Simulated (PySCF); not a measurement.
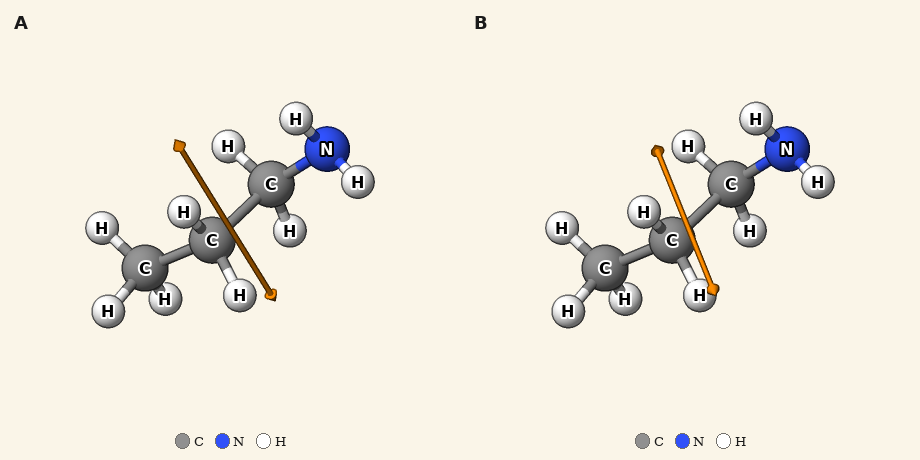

The double arrows show the directions of two transition dipoles from the ground state (lengths mean nothing). Geometry: a frame of a GFN2-xTB molecular-dynamics simulation, not a minimum. Level of theory: TDDFT PBE0/def2-SVPD, vertical, gas phase, core orbitals frozen in the response (PySCF 2.14.0).

One belongs to singlet state 3 and one to singlet state 4. Which is which?

Answer. A: state 4, 7.33 eV (169 nm), oscillator strength 0.020, mainly HOMO → LUMO+3 (weight 0.88).
B: state 3, 7.19 eV (172 nm), oscillator strength 0.028, mainly HOMO → LUMO+2 (weight 0.90).

Timing: the TDDFT PBE0/def2-SVPD run behind this (13 atoms in its input) took 28 s of wall time on one thread (processor not recorded).
